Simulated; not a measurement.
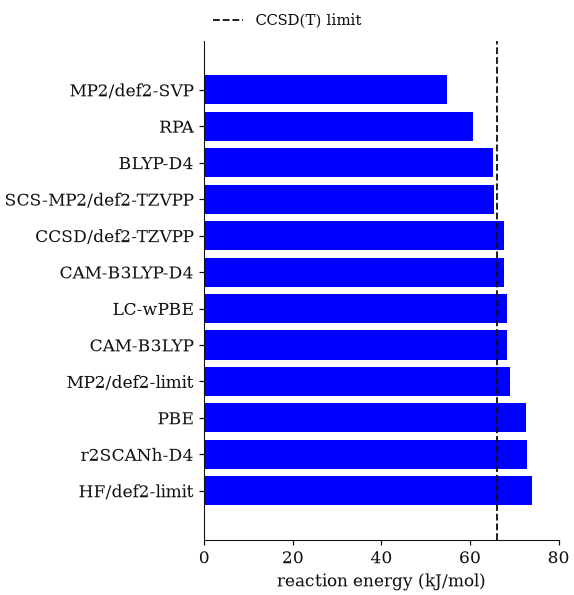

Electronic reaction energy of CH₃F₂InS (C[S][In]([F])[F]) + C₂H₆O (CCO) → C₂H₅F₂InO (CC[O][In]([F])[F]) + CH₄S (CS) (SMILES in brackets) at several levels (functionals in def2-TZVPP unless a basis is named), isolated molecules at PBE0-D4 triple-zeta geometries, minima by their frequencies, no zero-point or thermal terms. The line is frozen-core CCSD(T) at the basis limit (MP2 extrapolated from triple and quadruple zeta, plus CCSD(T) less MP2 in a smaller set). RPA holds a correlation term that converges slowly with the basis, so part of the distance to the limit is basis error. No dispersion term is added to LC-wPBE, CAM-B3LYP and PBE. The distance of MP2/def2-SVP, SCS-MP2/def2-TZVPP and CCSD/def2-TZVPP to the limit includes basis error. Core potentials past Kr.

Q: Which level comes closest to the line (CCSD(T) limit), and which misses most?

A: Closest SCS-MP2/def2-TZVPP (65.4 kJ/mol), against 66.2 kJ/mol; farthest MP2/def2-SVP (54.9 kJ/mol).

Q: Give the values.

A:
| level | kJ/mol | less CCSD(T) limit |
| --- | --- | --- |
| MP2/def2-SVP | 54.9 | −11.3 |
| RPA | 60.6 | −5.5 |
| BLYP-D4 | 65.3 | −0.9 |
| SCS-MP2/def2-TZVPP | 65.4 | −0.8 |
| CCSD/def2-TZVPP | 67.7 | 1.5 |
| CAM-B3LYP-D4 | 67.7 | 1.5 |
| LC-wPBE | 68.3 | 2.1 |
| CAM-B3LYP | 68.3 | 2.2 |
| MP2/def2-limit | 68.9 | 2.7 |
| PBE | 72.6 | 6.4 |
| r2SCANh-D4 | 72.9 | 6.7 |
| HF/def2-limit | 74.1 | 7.9 |
| CCSD(T) limit | 66.2 | 0.0 |

Caveats: outer-core shells are correlated without core-valence functions, which makes the correlated values less sure; spin-orbit coupling is left out, and with In it can shift these values; one conformer of each flexible molecule.
